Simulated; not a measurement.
# A two-dimensional sheet of WSeS of the 1H type: a line through a two-coordinate scan

One line of a two-coordinate grid on a two-dimensional sheet of WSeS of the 1H type (3 atoms in the cell): lattice constant a of the sheet (both vectors scaled alike) is varied, at thickness: height of S2 above Se3, all heights scaled alike = 3.431 Å.

Method: DFT PBE+D3(BJ), scalar-relativistic, plane waves, PAW.

19 further runs of the same task are left out: 19 set aside as unsound or not needed.

## 1. The starting structure

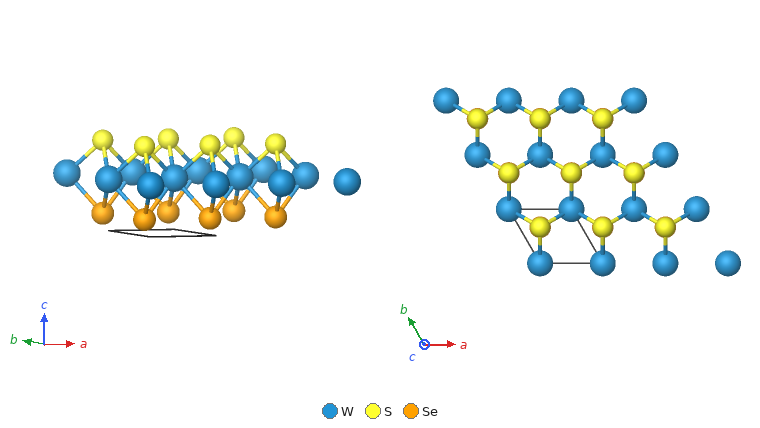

The starting structure, seen from the side (left, normal up) and from above (right) (tungsten blue, sulfur yellow, selenium orange; 3×3 surface cells (two deep in side views), with atoms on the cell's edges repeated; the outline under the slab is one cell, and the vacuum is left out).

Structure file:

```
W S Se
1.0
     3.09300    0.00000    0.00000
    -1.54650    2.67862    0.00000
     0.00000    0.00000   32.00000
W S Se
1 1 1
Direct
  0.00000 0.00000 0.50198
  0.33333 0.66667 0.55269
  0.33333 0.66667 0.44547
```

This is the geometry of the first run shown, built on a cell relaxed beforehand with the same method.

## 2. The scan

Atoms count from 1 in the order of the input.

The lattice constant and the thickness of a sheet are varied, nothing relaxed.

First coordinate, lattice constant a of the sheet (both vectors scaled alike): 7 values from 3.093 to 3.350 Å. Second coordinate, thickness: height of S2 above Se3, all heights scaled alike: 7 values from 3.091 to 3.431 Å.

Nothing else is relaxed. Points are written as (first, second).

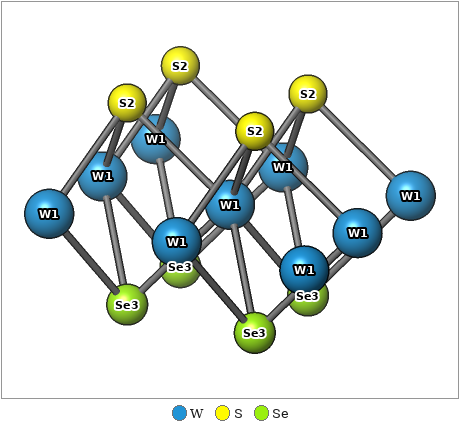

The geometry at (3.093 Å, 3.431 Å).

## 3. The run at (3.093 Å, 3.431 Å)

The sheet is isolated along c: the input cuts the Coulomb interaction between periodic copies.

The input, input.yaml:

```yaml
crystal:
  lattice:
    - [3.093, 0.0, 0.0]
    - [-1.5465, 2.6786165739, 0.0]
    - [0.0, 0.0, 32.0]
  atoms:
    - { symbol: W, position: [0.0, 0.0, 0.5019759505] }
    - { symbol: S, position: [0.3333333333, 0.6666666667, 0.5526930488] }
    - { symbol: Se, position: [0.3333333333, 0.6666666667, 0.4454742988] }
  periodic: [true, true, false]
basis:
  ecutwfc: 420
kpoints:
  mp_grid: { grid: [12, 12, 1] }
hamiltonian:
  xc: pbe
  dispersion: d3bj
scf:
  occupations: { method: gaussian, width: 0.02 }
output:
  forces: true
  stress: true
  eigenvalues: true
```

Launch:

```
dft run input.yaml --threads 1 --pin off --max-ram 3072MiB --backend cpu --events-out ev --progress --plain --runs-dir out
```

Standard output:

```text
Warning: RAYON_NUM_THREADS=1 ignored (pool sized by the plan → 1); use --threads N
Engine: dft, x86_64-unknown-linux-gnu
Pseudopotentials: kind: paw
Pseudopotential: W, paw, valence charge 14, recommended cutoff 420 eV (normal), W.paw
Pseudopotential: S, paw, valence charge 6, recommended cutoff 420 eV (normal), S.paw
Pseudopotential: Se, paw, valence charge 16, recommended cutoff 420 eV (normal), Se.paw
Functional definition: PBE
  parameter kappa = 0.804
  parameter beta = 0.06672455060314922
  exchange = pbe_x(kappa = kappa, mu = beta*pi^2/3)
  correlation = pbe_c(beta = beta)
Crystal: 3 atoms, lattice volume = 265.119 Å³
Basis set: ecut = 420 eV, 5159 PW (Γ), exchange–correlation on 48×48×432 points (8 copies of the dense FFT grid, shifted against one another)
Bands: 22, of which v1, the nominal top of the filled ones, is band 18 counted from 1 (17 counted from 0)
Symmetry: 6 space group operations
Space group: P3m1 (ITA 156), of the structure as read, at distance tolerance 6.4e-5 Å
k-points: 19 of 144 (time reversal used)
Non-local potential: W, projectors of the file, l = 0: 3, l = 1: 2, l = 2: 2, l = 3: 1
Non-local potential: S, projectors of the file, l = 0: 2, l = 1: 2, l = 2: 2
Non-local potential: Se, projectors of the file, l = 0: 2, l = 1: 2, l = 2: 3, l = 3: 1
PAW form: soft (Blöchl's): semilocal exchange-correlation on the pseudo side does not see the compensation charge
PAW one-centre angular grid: W, 590 points (default); XC on 64 Gauss nodes
PAW one-centre angular grid: S, 110 points (default); XC on 64 Gauss nodes
PAW one-centre angular grid: Se, 590 points (default); XC on 64 Gauss nodes
Initial density: superposition of atomic densities (neutral atoms: chi_scale 0, normalization atom), corrected by the library's trained network
Initial wavefunctions: pseudopotential atomic-orbital guess
Functional: x = pbe(κ = 0.804, μ = 0.2195149727645171), c = pbe(β = 0.06672455060314922)
SCF iter   1: F=—  HF=-16758.816484 eV  |F-HF|=—  |Δ(HF+E_count)|=         —  Δρ=3.72e-3  dr2=3.65e-1  ethr=1.77e-3  ⟨swp⟩=15.6  Hψ=3508  notcnv=0
preconditioner: auto → Resta (q_TF=auto, 1.956 Å⁻¹)  ε∞=2.2  [insulator: Δε(μ)=1.449 eV  Ē_g=8.677 eV  σ=0.020 eV  W_gap=1.00  n_scr=18 (ndim 8)  ℏωp=9.7 eV  f_vac=0.771  D(μ)=0.00/eV (n_scr^D=0)  ε∞_Penn≈2.2  vacuum switching on, ρ_ref=5.5e-3 e/Å³]
SCF iter   2: F=—  HF=-16758.913933 eV  |F-HF|=—  |Δ(HF+E_count)|=   9.74e-2  Δρ=6.48e-3  dr2=1.54e0  ethr=1.02e-3  ⟨swp⟩=4.4  Hψ=964  notcnv=0  recentre
SCF iter   3: F=—  HF=-16758.792444 eV  |F-HF|=—  |Δ(HF+E_count)|=   1.21e-1  Δρ=1.64e-3  dr2=5.80e-3  ethr=1.02e-3  ⟨swp⟩=3.7  Hψ=703  notcnv=0
SCF iter   4: F=—  HF=-16758.798021 eV  |F-HF|=—  |Δ(HF+E_count)|=   5.58e-3  Δρ=9.30e-4  dr2=9.41e-3  ethr=1.61e-5  ⟨swp⟩=4.3  Hψ=1365  notcnv=0
SCF iter   5: F=—  HF=-16758.797206 eV  |F-HF|=—  |Δ(HF+E_count)|=   8.15e-4  Δρ=3.38e-4  dr2=1.84e-3  ethr=1.61e-5  ⟨swp⟩=2.9  Hψ=666  notcnv=0
SCF iter   6: F=—  HF=-16758.797023 eV  |F-HF|=—  |Δ(HF+E_count)|=   1.83e-4  Δρ=1.84e-4  dr2=2.76e-4  ethr=5.11e-6  ⟨swp⟩=2.4  Hψ=600  notcnv=0
SCF iter   7: F=—  HF=-16758.797002 eV  |F-HF|=—  |Δ(HF+E_count)|=   2.14e-5  Δρ=3.97e-5  dr2=1.92e-5  ethr=7.67e-7  ⟨swp⟩=3.2  Hψ=887  notcnv=0
SCF iter   8: F=—  HF=-16758.797077 eV  |F-HF|=—  |Δ(HF+E_count)|=   7.53e-5  Δρ=1.01e-5  dr2=5.64e-7  ethr=5.34e-8  ⟨swp⟩=3.6  Hψ=895  notcnv=0
SCF iter   9: F=—  HF=-16758.797077 eV  |F-HF|=—  |Δ(HF+E_count)|=   2.31e-7  Δρ=4.00e-6  dr2=2.03e-7  ethr=2.78e-10  ⟨swp⟩=12.8  Hψ=2773  notcnv=0
SCF iter  10: F=-16758.797077 eV  HF=-16758.797077 eV  |F-HF|=2.84e-9  |Δ(HF+E_count)|=   2.04e-8  Δρ=7.58e-7  dr2=3.45e-9  ethr=2.78e-10  ⟨swp⟩=6.5  Hψ=1607  notcnv=0
SCF 1 converged in 10 iterations: F = -16758.797077 eV  dr2 = 3.45e-9
SCF converged after 10 iterations
Free energy (F): -16758.797077 eV
Harris-Foulkes:  -16758.797077 eV  (|F-HF|=2.84e-9)
Internal energy: -16758.797077 eV  (E = F + TS)
E sigma→0 (E₀):  -16758.797077 eV
Fermi energy:    -4.504832 eV
--- Per-component energies (eV) ---
  E_band       = -1135.677330
  E_kinetic    = 680.204956
  E_local      = -94243.521437  (includes V_loc(G=0)·N_el)
  E_nonlocal   = -566.337635
  E_hartree    = 46666.248229
  E_xc         = -470.215390
  E_vxc        = -427.051060  (∫ρ·V_xc dr)
  E_paw        = -11074.329394  (= ΣΔE_a)
  E_vpaw       = 88.532996  (= ΣTr[D̂ρ^β])
  E_aug_tail   = -0.000655  (compensation charges beyond the density's cutoff)
  E_ewald      = 42250.191657
  E_disp       = -1.037408  (pairwise vdW)
  E_smearing   = -0.000000  (= −TS)
  E_closure    = -0.000000  (closes the sum)
  Σ components = -16758.797077   (vs F -16758.797077, Δ=0.00e0)
--- Forces (eV/Å), atoms counted from 1 ---
  atom   1  W      0.00000000    -0.00000000    -0.04978661
  atom   2  S     -0.00000000    -0.00000000    -0.61489942
  atom   3  Se     0.00000000     0.00000000     0.66471062
  max |Σ_I F_I| component: 2.46e-5 eV/Å
--- 2D stress c σ (N/m, compression-positive) ---
        6.285757       0.000000       0.000000
        0.000000       6.285757       0.000000
        0.000000       0.000000       0.000000
  P = ½ c Tr σ = 6.2858 N/m
--- Band table (eV; the first three rows and the last of 19) ---
  k-point 0: bands = ["-79.0065", "-52.7668", "-52.7668", "-52.7417", "-52.7417", "-52.7354", "-43.3807", "-43.0606", "-43.0606", "-20.3654", "-18.9863", "-11.8865", "-8.1215", "-7.3762", "-7.3762", "-6.0169", "-5.8465", "-5.8465", "-2.0020", "-2.0020", "-1.6792", "-1.6792"]
  k-point 1: bands = ["-79.0049", "-52.7668", "-52.7662", "-52.7420", "-52.7418", "-52.7351", "-43.3751", "-43.0905", "-43.0675", "-20.2386", "-18.9171", "-11.7226", "-8.2772", "-7.6443", "-7.2797", "-6.1495", "-6.0233", "-5.8877", "-2.3794", "-2.0534 (-2.0534°)", "-2.0418", "-1.5931"]
  k-point 2: bands = ["-79.0004", "-52.7669", "-52.7645", "-52.7427", "-52.7420", "-52.7342", "-43.3600", "-43.1713", "-43.0863", "-19.8730", "-18.7185", "-11.2722", "-8.7798", "-8.2578", "-7.1346", "-6.6232", "-6.2981", "-6.0125", "-3.2065", "-2.3024", "-2.2014", "-1.2363"]
  k-point 18: bands = ["-78.9786", "-52.7623", "-52.7614", "-52.7446", "-52.7442", "-52.7303", "-43.3788", "-43.3459", "-43.2870", "-17.4819", "-17.3287", "-10.9923", "-10.7293", "-9.8246", "-8.9472", "-8.8135", "-7.9491", "-5.2302", "-2.7149", "-2.6246", "-1.4414", "0.5189"]
  ° read free of the cell's end (the report's vacuum.weakly_bound_levels)
```

It took 13 s on 1 thread of Intel Xeon Platinum 8375C at 2.90GHz (Ice Lake), shared host; peak memory 0.53 GiB.

Read from this run: gap on the mesh 1.45 eV; ionisation potential 5.62 eV (top face), 4.84 eV (bottom face); electron affinity 4.17 eV (top face), 3.38 eV (bottom face).

## 4. Point (3.136 Å, 3.431 Å)

Changes to input.yaml since step 3:

```diff
@@ -2,4 +2,4 @@
   lattice:
-    - [3.093, 0.0, 0.0]
-    - [-1.5465, 2.6786165739, 0.0]
+    - [3.136, 0.0, 0.0]
+    - [-1.568, 2.7158556663, 0.0]
     - [0.0, 0.0, 32.0]
```

Launch:

```
dft run input.yaml --threads 1 --pin off --max-ram 3072MiB --backend cpu --events-out ev --progress --plain --runs-dir out
```

Standard output:

```text
[... 37 lines left out ...]
SCF 1 converged in 9 iterations: F = -16758.862234 eV  dr2 = 6.27e-8
SCF converged after 9 iterations
Free energy (F): -16758.862234 eV
Harris-Foulkes:  -16758.862234 eV  (|F-HF|=5.23e-8)
Internal energy: -16758.862234 eV  (E = F + TS)
E sigma→0 (E₀):  -16758.862234 eV
Fermi energy:    -4.513528 eV
--- Per-component energies (eV) ---
  E_band       = -1136.051568
  E_kinetic    = 677.684215
  E_local      = -91801.655696  (includes V_loc(G=0)·N_el)
  E_nonlocal   = -566.394032
  E_hartree    = 45445.780581
  E_xc         = -469.260791
  E_vxc        = -425.782600  (∫ρ·V_xc dr)
  E_paw        = -11074.266295  (= ΣΔE_a)
  E_vpaw       = 88.531501  (= ΣTr[D̂ρ^β])
  E_aug_tail   = -0.000659  (compensation charges beyond the density's cutoff)
  E_ewald      = 41030.258477
  E_disp       = -1.008034  (pairwise vdW)
  E_smearing   = -0.000000  (= −TS)
  E_closure    = 0.000000  (closes the sum)
  Σ components = -16758.862234   (vs F -16758.862234, Δ=0.00e0)
--- Forces (eV/Å), atoms counted from 1 ---
  atom   1  W      0.00000000     0.00000000    -0.03927581
  atom   2  S     -0.00000000     0.00000000    -0.89821453
  atom   3  Se     0.00000000    -0.00000000     0.93759325
  max |Σ_I F_I| component: 1.03e-4 eV/Å
--- 2D stress c σ (N/m, compression-positive) ---
        2.798868       0.000000       0.000000
        0.000000       2.798868       0.000000
        0.000000       0.000000       0.000000
  P = ½ c Tr σ = 2.7989 N/m
--- Band table (eV; the first three rows and the last of 19) ---
  k-point 0: bands = ["-79.1184", "-52.7855", "-52.7855", "-52.7612", "-52.7612", "-52.7543", "-43.4519", "-43.1844", "-43.1844", "-20.1966", "-18.8623", "-11.7480", "-8.0173", "-7.4350", "-7.4350", "-5.9705", "-5.9705", "-5.9170", "-2.1698", "-2.1698", "-1.8880", "-1.8880"]
  k-point 1: bands = ["-79.1171", "-52.7855", "-52.7850", "-52.7614", "-52.7613", "-52.7540", "-43.4472", "-43.2100", "-43.1903", "-20.0766", "-18.7973", "-11.5922", "-8.1921", "-7.6761", "-7.3465", "-6.1918", "-6.1370", "-5.8621", "-2.5236", "-2.2291 (-2.2291°)", "-2.2095", "-1.7970"]
  k-point 2: bands = ["-79.1134", "-52.7855", "-52.7835", "-52.7620", "-52.7614", "-52.7533", "-43.4343", "-43.2794", "-43.2066", "-19.7309", "-18.6112", "-11.1630", "-8.7375", "-8.2330", "-7.2147", "-6.6647", "-6.3988", "-5.9655", "-3.2739", "-2.4555", "-2.3517", "-1.4409"]
  k-point 18: bands = ["-79.0956", "-52.7817", "-52.7809", "-52.7636", "-52.7633", "-52.7500", "-43.4587", "-43.4299", "-43.3723", "-17.4844", "-17.3592", "-10.8533", "-10.6238", "-9.7307", "-8.9546", "-8.7413", "-7.9106", "-5.2472", "-2.9220", "-2.6180", "-1.5670", "0.2377"]
  ° read free of the cell's end (the report's vacuum.weakly_bound_levels)
```

It took 12 s on 1 thread of Intel Xeon Platinum 8375C at 2.90GHz (Ice Lake), shared host; peak memory 0.55 GiB.

This gives gap on the mesh 1.47 eV; ionisation potential 5.64 eV (top face), 4.86 eV (bottom face); electron affinity 4.17 eV (top face), 3.39 eV (bottom face).

## 5. Grid point (3.179 Å, 3.431 Å)

Changes to input.yaml since step 4:

```diff
@@ -2,4 +2,4 @@
   lattice:
-    - [3.136, 0.0, 0.0]
-    - [-1.568, 2.7158556663, 0.0]
+    - [3.179, 0.0, 0.0]
+    - [-1.5895, 2.7530947586, 0.0]
     - [0.0, 0.0, 32.0]
```

Launch:

```
dft run input.yaml --threads 1 --pin off --max-ram 3072MiB --backend cpu --events-out ev --progress --plain --runs-dir out
```

Standard output:

```text
Warning: RAYON_NUM_THREADS=1 ignored (pool sized by the plan → 1); use --threads N
Engine: dft, x86_64-unknown-linux-gnu
Pseudopotentials: kind: paw
Pseudopotential: W, paw, valence charge 14, recommended cutoff 420 eV (normal), W.paw
Pseudopotential: S, paw, valence charge 6, recommended cutoff 420 eV (normal), S.paw
Pseudopotential: Se, paw, valence charge 16, recommended cutoff 420 eV (normal), Se.paw
Functional definition: PBE
  parameter kappa = 0.804
  parameter beta = 0.06672455060314922
  exchange = pbe_x(kappa = kappa, mu = beta*pi^2/3)
  correlation = pbe_c(beta = beta)
Crystal: 3 atoms, lattice volume = 280.067 Å³
Basis set: ecut = 420 eV, 5519 PW (Γ), exchange–correlation on 48×48×432 points (8 copies of the dense FFT grid, shifted against one another)
Bands: 22, of which v1, the nominal top of the filled ones, is band 18 counted from 1 (17 counted from 0)
Symmetry: 6 space group operations
Space group: P3m1 (ITA 156), of the structure as read, at distance tolerance 6.5e-5 Å
k-points: 19 of 144 (time reversal used)
Non-local potential: W, projectors of the file, l = 0: 3, l = 1: 2, l = 2: 2, l = 3: 1
Non-local potential: S, projectors of the file, l = 0: 2, l = 1: 2, l = 2: 2
Non-local potential: Se, projectors of the file, l = 0: 2, l = 1: 2, l = 2: 3, l = 3: 1
PAW form: soft (Blöchl's): semilocal exchange-correlation on the pseudo side does not see the compensation charge
PAW one-centre angular grid: W, 590 points (default); XC on 64 Gauss nodes
PAW one-centre angular grid: S, 110 points (default); XC on 64 Gauss nodes
PAW one-centre angular grid: Se, 590 points (default); XC on 64 Gauss nodes
Initial density: superposition of atomic densities (neutral atoms: chi_scale 0, normalization atom), corrected by the library's trained network
Initial wavefunctions: pseudopotential atomic-orbital guess
Functional: x = pbe(κ = 0.804, μ = 0.2195149727645171), c = pbe(β = 0.06672455060314922)
SCF iter   1: F=—  HF=-16758.892116 eV  |F-HF|=—  |Δ(HF+E_count)|=         —  Δρ=3.25e-3  dr2=2.70e-1  ethr=1.77e-3  ⟨swp⟩=15.3  Hψ=3401  notcnv=0
preconditioner: auto → Resta (q_TF=auto, 1.938 Å⁻¹)  ε∞=2.3  [insulator: Δε(μ)=1.474 eV  Ē_g=8.343 eV  σ=0.020 eV  W_gap=1.00  n_scr=18 (ndim 8)  ℏωp=9.4 eV  f_vac=0.772  D(μ)=0.00/eV (n_scr^D=0)  ε∞_Penn≈2.3  vacuum switching on, ρ_ref=5.0e-3 e/Å³]
SCF iter   2: F=—  HF=-16758.958949 eV  |F-HF|=—  |Δ(HF+E_count)|=   6.68e-2  Δρ=5.36e-3  dr2=1.03e0  ethr=7.50e-4  ⟨swp⟩=4.3  Hψ=951  notcnv=0  recentre
SCF iter   3: F=—  HF=-16758.876158 eV  |F-HF|=—  |Δ(HF+E_count)|=   8.28e-2  Δρ=1.49e-3  dr2=5.15e-3  ethr=7.50e-4  ⟨swp⟩=3.4  Hψ=685  notcnv=0
SCF iter   4: F=—  HF=-16758.880955 eV  |F-HF|=—  |Δ(HF+E_count)|=   4.80e-3  Δρ=7.45e-4  dr2=5.48e-3  ethr=1.43e-5  ⟨swp⟩=3.7  Hψ=1212  notcnv=0
SCF iter   5: F=—  HF=-16758.880475 eV  |F-HF|=—  |Δ(HF+E_count)|=   4.80e-4  Δρ=2.56e-4  dr2=9.52e-4  ethr=1.43e-5  ⟨swp⟩=2.7  Hψ=609  notcnv=0
SCF iter   6: F=—  HF=-16758.880367 eV  |F-HF|=—  |Δ(HF+E_count)|=   1.08e-4  Δρ=1.33e-4  dr2=1.01e-4  ethr=2.64e-6  ⟨swp⟩=3.0  Hψ=694  notcnv=0
SCF iter   7: F=—  HF=-16758.880358 eV  |F-HF|=—  |Δ(HF+E_count)|=   9.78e-6  Δρ=2.45e-5  dr2=7.75e-6  ethr=2.82e-7  ⟨swp⟩=3.1  Hψ=877  notcnv=0
SCF iter   8: F=—  HF=-16758.880338 eV  |F-HF|=—  |Δ(HF+E_count)|=   1.97e-5  Δρ=6.75e-6  dr2=1.64e-7  ethr=2.15e-8  ⟨swp⟩=3.4  Hψ=911  notcnv=0
SCF iter   9: F=-16758.880338 eV  HF=-16758.880338 eV  |F-HF|=9.72e-9  |Δ(HF+E_count)|=   1.57e-8  Δρ=1.84e-6  dr2=2.35e-8  ethr=2.78e-10  ⟨swp⟩=11.6  Hψ=2582  notcnv=0
SCF 1 converged in 9 iterations: F = -16758.880338 eV  dr2 = 2.35e-8
SCF converged after 9 iterations
Free energy (F): -16758.880338 eV
Harris-Foulkes:  -16758.880338 eV  (|F-HF|=9.72e-9)
Internal energy: -16758.880338 eV  (E = F + TS)
E sigma→0 (E₀):  -16758.880338 eV
Fermi energy:    -4.526375 eV
--- Per-component energies (eV) ---
  E_band       = -1136.436929
  E_kinetic    = 675.324671
  E_local      = -89459.670664  (includes V_loc(G=0)·N_el)
  E_nonlocal   = -566.424001
  E_hartree    = 44275.189445
  E_xc         = -468.346186
  E_vxc        = -424.566515  (∫ρ·V_xc dr)
  E_paw        = -11074.217750  (= ΣΔE_a)
  E_vpaw       = 88.519124  (= ΣTr[D̂ρ^β])
  E_aug_tail   = -0.000665  (compensation charges beyond the density's cutoff)
  E_ewald      = 39860.244648
  E_disp       = -0.979837  (pairwise vdW)
  E_smearing   = -0.000000  (= −TS)
  E_closure    = -0.000000  (closes the sum)
  Σ components = -16758.880338   (vs F -16758.880338, Δ=0.00e0)
--- Forces (eV/Å), atoms counted from 1 ---
  atom   1  W      0.00000000    -0.00000000    -0.03148776
  atom   2  S     -0.00000000    -0.00000000    -1.15572384
  atom   3  Se     0.00000000     0.00000000     1.18727440
  max |Σ_I F_I| component: 6.28e-5 eV/Å
--- 2D stress c σ (N/m, compression-positive) ---
       -0.257976      -0.000000      -0.000000
        0.000000      -0.257976       0.000000
        0.000000       0.000000       0.000000
  P = ½ c Tr σ = -0.2580 N/m
--- Band table (eV; the first three rows and the last of 19) ---
  k-point 0: bands = ["-79.2269", "-52.8054", "-52.8054", "-52.7817", "-52.7817", "-52.7743", "-43.5230", "-43.3022", "-43.3022", "-20.0379", "-18.7462", "-11.6144", "-7.9181", "-7.4905", "-7.4905", "-6.0858", "-6.0858", "-5.8271", "-2.3281", "-2.3281", "-2.0836", "-2.0836"]
  k-point 1: bands = ["-79.2258", "-52.8054", "-52.8050", "-52.7818", "-52.7817", "-52.7740", "-43.5190", "-43.3242", "-43.3073", "-19.9244", "-18.6852", "-11.4662", "-8.1197", "-7.6977", "-7.4091", "-6.2664", "-6.2428", "-5.8061", "-2.6591", "-2.3948", "-2.3679", "-1.9889"]
  k-point 2: bands = ["-79.2227", "-52.8054", "-52.8038", "-52.7823", "-52.7818", "-52.7734", "-43.5081", "-43.3838", "-43.3214", "-19.5978", "-18.5108", "-11.0570", "-8.7080", "-8.1993", "-7.2883", "-6.7044", "-6.4933", "-5.9214", "-3.3376", "-2.6009", "-2.4955", "-1.6349"]
  k-point 18: bands = ["-79.2083", "-52.8021", "-52.8015", "-52.7837", "-52.7834", "-52.7707", "-43.5386", "-43.5134", "-43.4554", "-17.4944", "-17.3778", "-10.7207", "-10.5245", "-9.6409", "-8.9580", "-8.6736", "-7.8714", "-5.2675", "-3.1203", "-2.6188", "-1.6972", "-0.0353"]
```

It took 12 s on 1 thread of Intel Xeon Platinum 8375C at 2.90GHz (Ice Lake), shared host; peak memory 0.55 GiB.

From the log: gap on the mesh 1.48 eV; ionisation potential 5.65 eV (top face), 4.88 eV (bottom face); electron affinity 4.17 eV (top face), 3.40 eV (bottom face).

(Continued in part 2 of 2.)
